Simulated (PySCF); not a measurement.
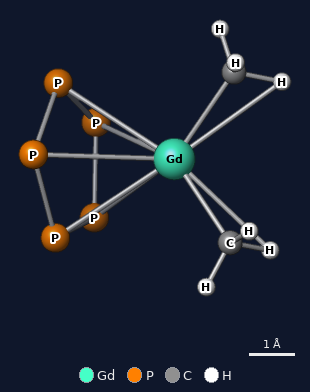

C₂H₆GdP₅, before the relaxation. Style: ball-and-stick. Shown at a tilt.

The start is a saddle point found before, displaced along its imaginary mode.

These are results of RKS TPSS, Gd lcecp-1-SVP with ECP53, P def2-SVP, C def2-SVP, H def2-SVP; non-relativistic Hamiltonian with scalar-relativistic core potentials; density fitting in PySCF 2.14.0, not measurements.

Input
```
mol = gto.M(atom='''
Gd    -0.00384     0.00238    -1.06864
P      0.00388     1.81169     1.55565
P     -1.73608     0.55741     1.57829
P     -1.06758    -1.47379     1.60974
P      1.07171    -1.47432     1.61064
P      1.74259     0.55584     1.58164
C      1.92158     0.00392    -2.49229
H      1.77104     0.75952    -3.33045
H      2.92770     0.21550    -2.02593
H      2.00174    -1.01268    -3.00154
C     -1.91124     0.02079    -2.51725
H     -1.75077    -0.74761    -3.34323
H     -2.91716    -0.19560    -2.05165
H     -2.00055     1.02636    -3.04356''',
    basis={'Gd': 'lcecp-1-SVP', 'P': 'def2-SVP', 'C': 'def2-SVP', 'H': 'def2-SVP'},
    ecp={'Gd': 'lcecp-1-SVP'},
    charge=0, spin=0)
mf = dft.RKS(mol, xc='TPSS')
mf.grids.atom_grid = (50, 194)  # f atoms: at least (60, 302), unpruned
mf = mf.density_fit()  # Gd AutoAux, P def2-universal-JKFIT, C def2-universal-JKFIT, H def2-universal-JKFIT
mf.conv_tol = 1e-08; mf.max_cycle = 55
mf.kernel(dm0)
# quasi-Newton relaxation in Cartesian coordinates to a largest gradient under 0.00045 Eh/bohr, steps kept in the point group
```

Launched with:
```bash
OMP_NUM_THREADS=4 python run.py
```

### What does the optimiser find from here?

The atom that moves furthest after the best rigid fit is H10 (0.75 Å). By element the largest moves are H 0.75 Å, Gd 0.69 Å, P 0.64 Å, C 0.21 Å. Some distances before and after: Gd1–P4 3.238 → 3.094 Å, Gd1–H12 2.964 → 2.876 Å, Gd1–P6 3.222 → 3.152 Å, Gd1–P3 3.212 → 3.158 Å. Among the angles between lasting bonds that change: Gd1–C11–H12 108.7° → 103.6°, Gd1–C7–H9 118.1° → 122.2°, Gd1–C7–H8 109.4° → 105.6°. Over 43 geometry steps the energy falls by 2.38 kcal/mol. Largest force component: 0.65 eV/Å at the start, 0.013 eV/Å at the end. Cost: 9.2 min on 4 threads of Arm Neoverse V1, with other jobs on the host, peak memory 3.4 GiB.

Final geometry:

```xyz
14

Gd   -0.0149   -0.6878   -1.1358
P    -0.0111    1.7239    0.9235
P    -1.7536    0.5207    1.2070
P    -1.0820   -1.4675    1.6616
P     1.0589   -1.4708    1.6519
P     1.7316    0.5166    1.1950
C     1.9402   -0.0466   -2.3748
H     1.5701    0.2587   -3.3814
H     2.6221    0.7507   -2.0274
H     2.5662   -0.9587   -2.5169
C    -1.9241    0.1290   -2.3388
H    -1.7512   -0.2303   -3.3824
H    -2.9271   -0.2245   -2.0285
H    -1.9720    1.2359   -2.3917
```

After the run, drawn alike:

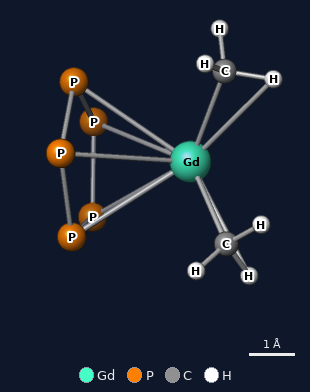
